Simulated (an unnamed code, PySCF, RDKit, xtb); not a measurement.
**LiBH2SeO2: a search for the lowest isomer**

Task: start from the formula LiBH2SeO2, draw up candidate structures, narrow them down in stages, and characterise the one that lies lowest at 1000 K.

The funnel: GFN2-xTB relaxations, single points with a density functional, relaxations at PBE0-D3(BJ)/pcseg-1, harmonic vibrations, and a last energy at a higher level. All values are calculated.

7 further runs of the same task are left out: 7 set aside as unsound or not needed.

## 1. Possible bonding patterns

A program enumerates the bonding patterns with one Lewis structure each (two rings at most, one unusual centre or charged pair), with their diastereomers. O–O, O–halogen and N–halogen bonds and N–N–N chains are not drawn. That gives 53 candidates.

c008 [Li][O][Se@](B)=O; c050 [Li][BH][SeH](=O)=O; c061 [Li][O][Se@H](#B)O; c063 [Li][B@-]1(O)O[SeH+]1; c076 [Li][Se@H](=O)=BO; c107 [Li][Se](#B)(O)O; c135 [Li]/[Se@](O)=B\O; c139 [Li][O]/[SeH]=B/O; c143 [Li][B]=[Se](O)O; c153 [Li][O][SeH+][BH-]=O; c214 [Li][Se@+](O)[BH-]=O; c218 [Li][B@H-]1O[Se@+]1O; c224 [Li][O][B@@H-]1O[SeH+]1; c302 [Li][BH]O[Se]O; c348 [Li][Se]B(O)O; c351 [Li][Se]OBO; c354 [Li][O]B(O)[SeH]; c365 [Li][Se@](=O)OB; c400 [Li][O][Se@H](=B)=O; c413 [Li][O][Se]BO; c414 [Li][Se@+]1O[B@@H-]1O; c433 [Li][B](O)O[SeH]; c460 [Li][BH]O[SeH]=O; c491 [Li][B-](=O)[SeH+]O; c529 [Li][B](O)[SeH]=O; c537 [Li][B]1O[Se@@H]1O; c558 [Li][O][Se@@H]1BO1; c564 [Li][O]/B=[SeH]\O; c578 [Li][O]/[SeH]=B\O; c615 [Li][Se@](=B)(=O)O; c619 [Li][O][Se]OB; c620 [Li][Se@H](O)B=O; c623 [Li][B](O)[Se]O; c631 [Li][O][BH2-][Se+]=O; c660 [Li][O]BO[SeH]; c687 [Li][SeH+][B-](=O)O; c707 [Li][O]B[SeH]=O; c713 [Li][Se@@H]1OB1O; c721 [Li][B@H-](O)[Se+]=O; c723 [Li]/[Se@](O)=B/O; and 13 more.

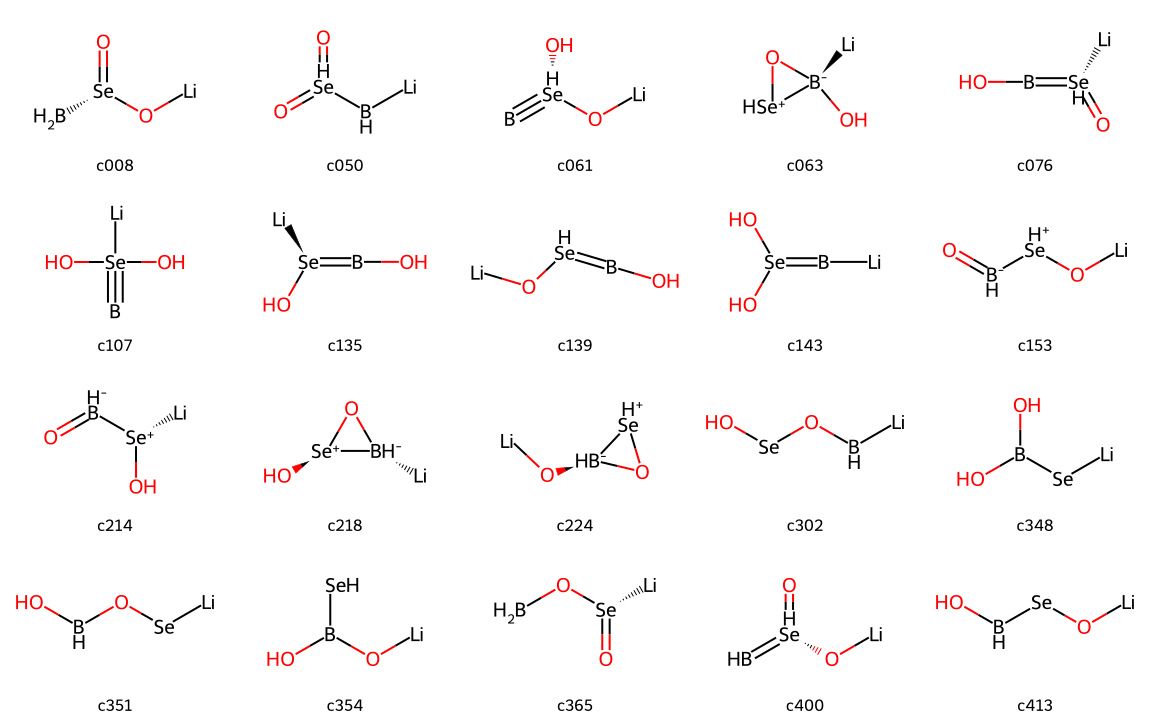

Structural formulas of the candidates (the first 20).

Candidates are built by distance geometry, with a force field where one applies, in up to four conformers (letters a to d). 10 starts with atoms placed at random are added, to find patterns that the rules miss.

## 2. Cheap relaxation of all starts

All 83 starts are relaxed the same way. One of them, c537a (enumerated, embedded by distance geometry and UFF), in full:

start.xyz reads:

```xyz
7
c537a
B     -1.368591    -0.881952     0.783772
Li    -2.900448    -1.496866    -0.535553
O     -1.018595    -0.021641     1.878517
O     -0.986123     1.796882     0.039068
Se     0.189535     0.519000     0.629000
H      0.501110     1.411900     1.940103
H     -0.942958     1.719544    -0.922766
```

Launch:

```bash
xtb start.xyz --gfn 2 --opt
```

Log, shortened:

```text
* xtb version 6.7.1
[...]
          :  # basis functions                  28          :
[...]
          :  # electrons                        24          :
[...]
          :  Hamiltonian                  GFN2-xTB          :
[...]
          :  net charge                          0          :
          :  unpaired electrons                  0          :
[...]
   *** convergence criteria satisfied after 20 iterations ***
[...]
   *** GEOMETRY OPTIMIZATION CONVERGED AFTER 47 ITERATIONS ***
[...]
   *** convergence criteria satisfied after 3 iterations ***
[...]
         ::                     SUMMARY                     ::
         :::::::::::::::::::::::::::::::::::::::::::::::::::::
         :: total energy             -13.849991863082 Eh    ::
         :: gradient norm              0.000695412331 Eh/a0 ::
         :: HOMO-LUMO gap              3.144754296371 eV    ::
         ::.................................................::
         :: SCC energy               -13.931077051179 Eh    ::
         :: -> isotropic ES            0.072998574704 Eh    ::
         :: -> anisotropic ES         -0.001995071575 Eh    ::
         :: -> anisotropic XC         -0.007069508547 Eh    ::
         :: -> dispersion             -0.003548903477 Eh    ::
         :: repulsion energy           0.081085188096 Eh    ::
         :: add. restraining           0.000000000000 Eh    ::
         :: total charge              -0.000000000000 e     ::
         :::::::::::::::::::::::::::::::::::::::::::::::::::::
[...]
        12        2.0000           -0.3306855              -8.9984 (HOMO)
        13                         -0.2151179              -5.8537 (LUMO)
[...]
          | TOTAL ENERGY              -13.849991863082 Eh   |
          | GRADIENT NORM               0.000695412331 Eh/α |
          | HOMO-LUMO GAP               3.144754296371 eV   |
           -------------------------------------------------
[...]
```

## 3. What the search left

80 of the 83 relaxations converged; 34 ended on a minimum already found. 46 distinct structures remain, the lowest 22 here:

```
label   start                   SMILES after     spin  energy (kcal/mol)           note
c348a   drawn        [OH][B]1[OH][Li][Se]1 ‡  singlet                0.0  bonds changed
c433b   drawn          [OH][B][O][Li][SeH] ‡  singlet                0.4  bonds changed
 c872  random          [OH][B][O][Li][SeH] ‡  singlet                0.4               
c433a   drawn        [OH][B]1[O][Li]1[SeH] ‡  singlet                0.6  bonds changed
c713b   drawn               [Li][O]B(O)[SeH]  singlet                2.5  bonds changed
c623a   drawn      [Se][B]12[OH][Li]1[OH]2 ‡  singlet                4.1  bonds changed
c491b   drawn      [SeH][B]12[O][Li]1[OH]2 ‡  singlet                4.8  bonds changed
c354a   drawn               [Li][O]B(O)[SeH]  singlet                4.9               
c143a   drawn          [OH2][Li][O][B][Se] ‡  singlet                5.2  bonds changed
c578b   drawn        [OH2][Li]1[O][B]1[Se] ‡  singlet                5.6  bonds changed
c135a   drawn        [OH][B]1[OH][Li][Se]1 ‡  singlet                6.1  bonds changed
c777a   drawn         [Li][O][B][O].[SeH2] ‡  singlet                7.3     fell apart
c713a   drawn          [O][B][OH][Li][SeH] ‡  singlet               11.5  bonds changed
c777b   drawn         [Li][O][B][O].[SeH2] ‡  singlet               12.2     fell apart
c723a   drawn        [O][B]1[Se][Li]1[OH2] ‡  singlet               15.2  bonds changed
c769a   drawn  [OH]1[Li]23[O]4[Se]2[BH]143 ‡  singlet               22.5  bonds changed
c771a   drawn      [O]1[Li]2[OH][Se][BH]12 ‡  singlet               23.0  bonds changed
c660a   drawn        [Li]1[O][BH][O][SeH]1 ‡  singlet               23.3  bonds changed
c224b   drawn      [SeH][O]1[Li]2[O][BH]21 ‡  singlet               24.0  bonds changed
c885a   drawn        [OH][BH][O]1[Li][Se]1 ‡  singlet               24.6  bonds changed
c302a   drawn      [O]1[Li]2[Se][OH][BH]12 ‡  singlet               27.9  bonds changed
c707a   drawn        [Li]1[O][BH][SeH][O]1 ‡  singlet               33.6  bonds changed
```

‡ marks the bonded skeleton alone, with all bonds drawn single: no Lewis structure was assigned that passes a check against the bond lengths.

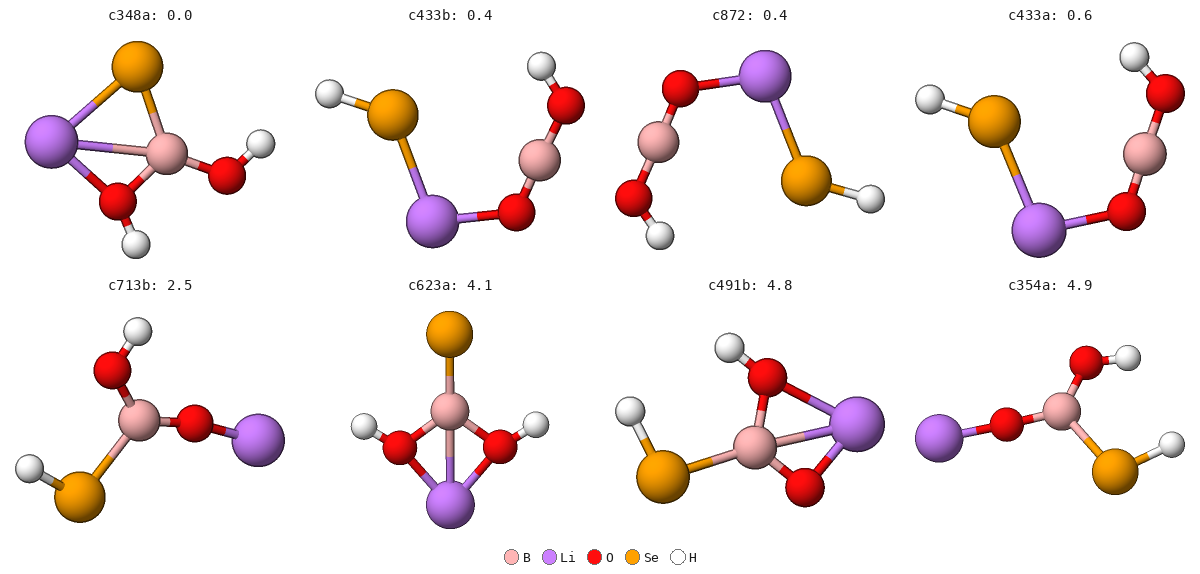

The 8 lowest minima that did not fall apart, with their GFN2-xTB energies in kcal/mol.

## 4. Screening with a density functional

A choice of the minima (the low ones first, few conformers of a pattern, up to a cap) and the lowest that fell apart get a single point at r2SCAN-D4/def2-SVP on the tight-binding geometry, and one at HF/STO-3G for comparison. The lowest singlets are also tried as triplets at the same geometry (label ending in t). Within 30 kcal/mol but not screened, among others: c433a, c885a, c302a. The first, c348a:

input.yaml reads:

```yaml
basis:
  gaussian:
    orbitals: def2-SVP
crystal:
  periodic: [false, false, false]
  atoms:
    - symbol: B
      position_ang: [1.504586, 1.099736, -0.080642]
    - symbol: Li
      position_ang: [0.412197, -0.983147, 0.494036]
    - symbol: O
      position_ang: [0.286775, 0.868660, 0.593188]
    - symbol: O
      position_ang: [1.857170, 2.382638, -0.246776]
    - symbol: Se
      position_ang: [2.419631, -0.474154, -0.627028]
    - symbol: H
      position_ang: [-0.125143, 1.705008, 0.842175]
    - symbol: H
      position_ang: [2.681158, 2.552442, -0.700015]
scf:
  lower_state_search: "off"
hamiltonian:
  xc: {name: r2SCAN}
  dispersion: d4
```

Launch:

```bash
dft run input.yaml --threads 1 --pin off --max-ram 2610MiB --events-out events.jsonl --progress --plain --runs-dir runs
```

Log, shortened:

```text
Warning: RAYON_NUM_THREADS=1 ignored (pool sized by the plan → 1); use --threads N
Functional definition: r2SCAN
  name "r2SCAN"
[...]
1038 factors; their error is unknown
[...]
mean field -70348.16824122 eV, -2585.2474991638 hartree, gradient 3.2e-6 eV, S^2 0.000000; 0 other end points of the search recorded, 0 dependent functions left out
reference -70348.16825450 eV, -2585.2474996519 hartree; 30, 30 occupied and 63, 63 virtual orbitals, 1038 factors
Total energy: -70348.20093087 eV, -2585.2487004862 hartree
Checks for a lower state left out: stability, starts, cluster_reference, orbital_swaps, neighbouring_geometries, increment
```

Run time: 1.8 s. Hardware: 1 thread of Intel Xeon Platinum 8488C (Sapphire Rapids), shared host.

Relative energies in kcal/mol, each column from its lowest structure that stays in one piece:

```
 label                         SMILES     spin  GFN2-xTB  HF/STO-3G  r2SCAN-D4/def2-SVP
 c348a        [OH][B]1[OH][Li][Se]1 ‡  singlet       0.0        0.0                 0.0
 c135a        [OH][B]1[OH][Li][Se]1 ‡  singlet       6.1        7.0                 8.8
 c491b      [SeH][B]12[O][Li]1[OH]2 ‡  singlet       4.8       29.7                10.8
 c623a      [Se][B]12[OH][Li]1[OH]2 ‡  singlet       4.1       29.2                12.8
 c713b               [Li][O]B(O)[SeH]  singlet       2.5       35.2                14.5
 c354a               [Li][O]B(O)[SeH]  singlet       4.9       38.1                14.7
 c578b        [OH2][Li]1[O][B]1[Se] ‡  singlet       5.6       43.4                16.9
 c723a        [O][B]1[Se][Li]1[OH2] ‡  singlet      15.2       36.2                19.7
 c143a          [OH2][Li][O][B][Se] ‡  singlet       5.2       33.6                21.9
  c872          [OH][B][O][Li][SeH] ‡  singlet       0.4       42.3                29.4
 c433b          [OH][B][O][Li][SeH] ‡  singlet       0.4       42.4                29.8
 c777a         [Li][O][B][O].[SeH2] ‡  singlet       7.3       77.3                34.8
 c713a          [O][B][OH][Li][SeH] ‡  singlet      11.5       52.1                46.7
 c769a  [OH]1[Li]23[O]4[Se]2[BH]143 ‡  singlet      22.5       36.5                48.5
 c771a      [O]1[Li]2[OH][Se][BH]12 ‡  singlet      23.0       51.3                53.8
 c660a        [Li]1[O][BH][O][SeH]1 ‡  singlet      23.3       53.7                54.5
 c224b      [SeH][O]1[Li]2[O][BH]21 ‡  singlet      24.0       60.9                54.8
c348at        [OH][B]1[OH][Li][Se]1 ‡  triplet         –          –                93.4
c491bt      [SeH][B]12[O][Li]1[OH]2 ‡  triplet         –          –               120.9
```

‡ marks the bonded skeleton alone, with all bonds drawn single: no Lewis structure was assigned that passes a check against the bond lengths.

Measured from c348a, GFN2-xTB misplaces c713a by 35 kcal/mol against r2SCAN-D4/def2-SVP, so minima dropped on its energies alone could hide the lowest isomer.

## 5. Third filter: density-functional geometries

6 candidates are relaxed at PBE0-D3(BJ)/pcseg-1 (chosen among the lowest in one piece). The first, c348a:

input.yaml reads:

```yaml
crystal:
  periodic: [false, false, false]
  atoms:
    - {symbol: B, position_ang: [1.504586, 1.099736, -0.080642]}
    - {symbol: Li, position_ang: [0.412197, -0.983147, 0.494036]}
    - {symbol: O, position_ang: [0.286775, 0.868660, 0.593188]}
    - {symbol: O, position_ang: [1.857170, 2.382638, -0.246776]}
    - {symbol: Se, position_ang: [2.419631, -0.474154, -0.627028]}
    - {symbol: H, position_ang: [-0.125143, 1.705008, 0.842175]}
    - {symbol: H, position_ang: [2.681158, 2.552442, -0.700015]}
basis:
  gaussian:
    orbitals: pcseg-1.json
hamiltonian:
  xc: {name: PBE0}
  dispersion: d3bj
scf:
  lower_state_search: off
relax:
  f_tol: 0.003
```

The basis set pcseg-1 is read from a file made from the Basis Set Exchange's data (not shown).

Launch:

```bash
dft run input.yaml --threads 1 --pin off --max-ram 2610MiB --events-out events.jsonl --progress --plain --runs-dir runs
```

Log, shortened:

```text
Warning: RAYON_NUM_THREADS=1 ignored (pool sized by the plan → 1); use --threads N
[...]
Functional definition: PBE0
  name "PBE0"
[...]
951 factors; integrals over basis functions are off by at most 2.9e-4 eV
[...]
mean field -70340.52889307 eV, -2584.9667582974 hartree, gradient 3.0e-6 eV, S^2 0.000000; 0 other end points of the search recorded, 0 dependent functions left out
[...]
Atom 3 at     1.836961     2.408155    -0.236041 Å, force    -0.001467    -0.001383     0.000670 eV/Å
Atom 4 at     2.454998    -0.477833    -0.642172 Å, force    -0.000759     0.000415     0.000408 eV/Å
Atom 5 at    -0.147838     1.727118     0.857061 Å, force     0.001754    -0.001486    -0.001047 eV/Å
Atom 6 at     2.678001     2.484827    -0.703649 Å, force     0.000271    -0.000131    -0.000169 eV/Å
Dipole moment:    -0.973749    -0.076716     0.542061 e Å
Checks for a lower state left out: stability, starts, cluster_reference, orbital_swaps, neighbouring_geometries, increment
```

Run time: 16 s. Hardware: 1 thread of Intel Xeon Platinum 8488C (Sapphire Rapids), shared host.

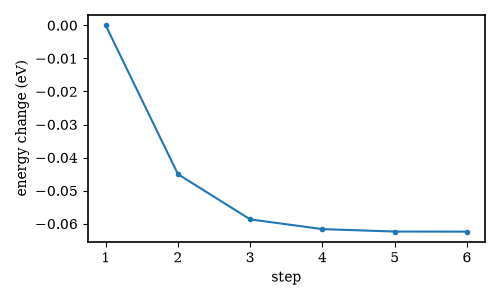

Energy along the run, all evaluated steps.

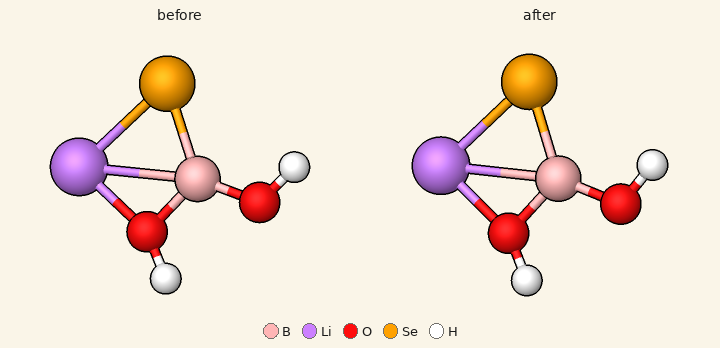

Before and after, at one scale.

After the run. Bond lengths: B1–O3 1.425 Å, Li2–O3 1.885 Å, B1–O4 1.365 Å, B1–Se5 1.919 Å, Li2–Se5 2.362 Å, O3–H6 0.966 Å, O4–H7 0.965 Å. Angles: B1–O3–Li2 91.8°, O3–B1–O4 113.5°, O3–B1–Se5 117.0°, O4–B1–Se5 129.5°, O3–Li2–Se5 84.0°, B1–Se5–Li2 67.2°, B1–O3–H6 112.5°, Li2–O3–H6 155.7°, B1–O4–H7 110.1°.

## 6. The relaxed candidates

```
label     spin  r2SCAN-D4/def2-SVP (kcal/mol)  PBE0-D3(BJ)/pcseg-1, relaxed (kcal/mol)  time                                   note
c348a  singlet                            0.0                                      0.0  16 s                                       
c135a  singlet                            8.8                                      8.9  21 s                                       
c491b  singlet                           10.8                                     11.5  29 s                                       
c713b  singlet                           14.5                                     14.1  26 s                                       
c623a  singlet                           12.8                                     14.6  18 s  rearranged to [Se][B]1[OH][Li][OH]1 ‡
c354a  singlet                           14.7                                     15.3  27 s
```

‡ marks the bonded skeleton alone, with all bonds drawn single: no Lewis structure was assigned that passes a check against the bond lengths.

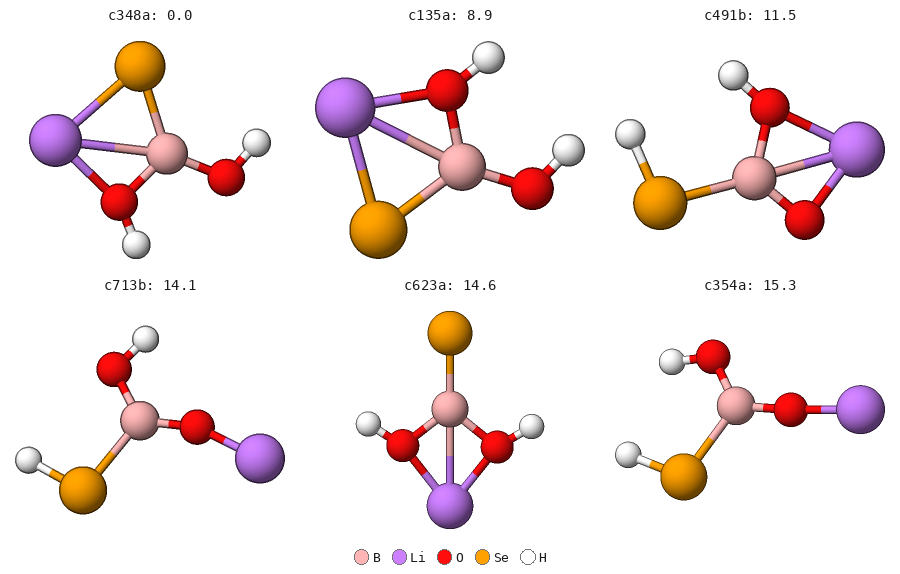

The relaxed structures, with energies at PBE0-D3(BJ)/pcseg-1 in kcal/mol.

## 7. Harmonic analysis of the finalists

The lowest few in one piece go on as finalists (c713b, c623a, c354a drop out). Harmonic vibrations at PBE0-D3(BJ)/pcseg-1 test each finalist and give the zero-point energy and the thermal terms. The first, c348a:

input.yaml reads:

```yaml
basis:
  gaussian: {orbitals: pcseg-1.json}
crystal:
  periodic: [false, false, false]
  atoms:
    - {symbol: B, position_ang: [1.506598, 1.093083, -0.079692]}
    - {symbol: Li, position_ang: [0.434884, -0.978637, 0.474879]}
    - {symbol: O, position_ang: [0.272770, 0.894472, 0.604553]}
    - {symbol: O, position_ang: [1.836961, 2.408155, -0.236041]}
    - {symbol: Se, position_ang: [2.454998, -0.477833, -0.642172]}
    - {symbol: H, position_ang: [-0.147838, 1.727118, 0.857061]}
    - {symbol: H, position_ang: [2.678001, 2.484827, -0.703649]}
hamiltonian: {xc: pbe0, dispersion: d3bj}
scf: {lower_state_search: "off"}
phonons: {}
```

The basis set pcseg-1 is read from a file made from the Basis Set Exchange's data (not shown).

Launch:

```bash
dft run input.yaml --threads 1 --pin off --max-ram 2610MiB --events-out events.jsonl --progress --plain --runs-dir runs
```

Log, shortened:

```text
Warning: RAYON_NUM_THREADS=1 ignored (pool sized by the plan → 1); use --threads N
[... 2 set-up lines as earlier in the session ...]
[...]
953 factors; integrals over basis functions are off by at most 3.0e-4 eV
[...]
mean field -70340.59172629 eV, -2584.9690673756 hartree, gradient 3.3e-6 eV, S^2 0.000000; 0 other end points of the search recorded, 0 dependent functions left out
[...]
Atom 5 at    -0.147838     1.727118     0.857061 Å, force     0.001760    -0.001508    -0.001051 eV/Å
Atom 6 at     2.678001     2.484827    -0.703649 Å, force     0.000289    -0.000120    -0.000178 eV/Å
Dipole moment:    -0.973750    -0.076717     0.542062 e Å
Vibrations: 108.63 306.57 336.16 411.18 436.43 510.20 554.32 564.86 590.67 952.05 1031.09 1210.01 1364.59 3836.57 3872.55 cm⁻¹, zero-point energy 0.997197 eV
Checks for a lower state left out: stability, starts, cluster_reference, orbital_swaps, neighbouring_geometries, increment
```

Run time: 97 s. Hardware: 1 thread of Intel Xeon Platinum 8488C (Sapphire Rapids), shared host.

## 8. Zero-point energy and free-energy terms

At 1000 K and 1 atm, ideal gas, rigid rotor and harmonic oscillator:

```
label                     SMILES     spin  point group  lowest mode (cm⁻¹)  zero-point (kcal/mol)  G − E (kcal/mol)
c348a    [OH][B]1[OH][Li][Se]1 ‡  singlet           Cs                 109                   23.0             -63.3
c135a    [OH][B]1[OH][Li][Se]1 ‡  singlet           Cs                 110                   22.3             -65.5
c491b  [SeH][B]12[O][Li]1[OH]2 ‡  singlet           Cs                  95                   20.2             -68.9
```

‡ marks the bonded skeleton alone, with all bonds drawn single: no Lewis structure was assigned that passes a check against the bond lengths.

## 9. Energies at the top level

Each finalist gets a single point at CCSD(T)/def2-SVP + MP2/def2-TZVPP - MP2/def2-SVP.

c348a, CCSD(T)/def2-SVP:

Changes to input.yaml since step 7:

```diff
@@ -1,3 +1 @@
-basis:
-  gaussian: {orbitals: pcseg-1.json}
 crystal:
@@ -12,4 +10,8 @@
     - {symbol: H, position_ang: [2.678001, 2.484827, -0.703649]}
-hamiltonian: {xc: pbe0, dispersion: d3bj}
-scf: {lower_state_search: "off"}
-phonons: {}
+basis:
+  gaussian:
+    orbitals: def2-SVP
+total_charge: 0
+correlation:
+  method: ccsd_t
+  frozen_orbitals: {H: 0, B: 1, Se: 9, O: 1, Li: 0}
```

Launch:

```bash
dft run input.yaml --threads 1 --pin off --max-ram 2610MiB --events-out events.jsonl --progress --plain --runs-dir runs
```

Log, shortened:

```text
Warning: RAYON_NUM_THREADS=1 ignored (pool sized by the plan → 1); use --threads N
Functional definition: HF
  name "HF"
[...]
939 factors; integrals over basis functions are off by at most 1.2e-3 eV
[...]
mean field -70277.24140488 eV, -2582.6409860040 hartree, gradient 9.8e-6 eV, S^2 0.000000; 0 other end points of the search recorded, 0 dependent functions left out
12 core orbitals not correlated: weight in the atoms' cores, before any rotation towards them, 1.000 or more for the frozen orbitals, at most 0.000 for the correlated occupied ones
reference -70277.24140488 eV, -2582.6409860040 hartree; 18, 18 occupied and 63, 63 virtual orbitals, 939 factors
second order -18.93609662 eV of doubles, -0.00000000 eV of singles
cycle   1  -18.78818121 eV  change    1.5e-1 eV  update   9.3e-2
[...]
cycle   9  -19.27184679 eV  change   -2.4e-5 eV  update   2.6e-5
perturbative correction -0.49196945 eV, -0.0180795437 hartree
Total energy: -70297.00522112 eV, -2583.3672928545 hartree
```

It took 8.7 s on 1 thread of Intel Xeon Platinum 8488C (Sapphire Rapids), shared host.

## 10. c348a at MP2/def2-TZVPP

Changes to input.yaml since step 9:

```diff
@@ -1 +1,4 @@
+basis:
+  gaussian:
+    orbitals: def2-TZVPP
 crystal:
@@ -10,8 +13,4 @@
     - {symbol: H, position_ang: [2.678001, 2.484827, -0.703649]}
-basis:
-  gaussian:
-    orbitals: def2-SVP
-total_charge: 0
 correlation:
-  method: ccsd_t
+  method: mp2
   frozen_orbitals: {H: 0, B: 1, Se: 9, O: 1, Li: 0}
```

Launch:

```bash
dft run input.yaml --threads 1 --pin off --max-ram 2610MiB --events-out events.jsonl --progress --plain --runs-dir runs
```

Log, shortened:

```text
Warning: RAYON_NUM_THREADS=1 ignored (pool sized by the plan → 1); use --threads N
[... 2 set-up lines as earlier in the session ...]
[...]
1246 factors; integrals over basis functions are off by at most 8.8e-4 eV
[...]
mean field -70291.25685918 eV, -2583.1560444498 hartree, gradient 2.0e-6 eV, S^2 0.000000; 0 other end points of the search recorded, 0 dependent functions left out
12 core orbitals not correlated: weight in the atoms' cores, before any rotation towards them, 1.000 or more for the frozen orbitals, at most 0.000 for the correlated occupied ones
reference -70291.25685918 eV, -2583.1560444498 hartree; 18, 18 occupied and 158, 158 virtual orbitals, 1246 factors
second order -24.12838498 eV of doubles, -0.00000000 eV of singles
Total energy: -70315.38524416 eV, -2584.0427462429 hartree
```

It took 5.1 s on 1 thread of Intel Xeon Platinum 8488C (Sapphire Rapids), shared host.

(Part 1 of 2 ends here.)
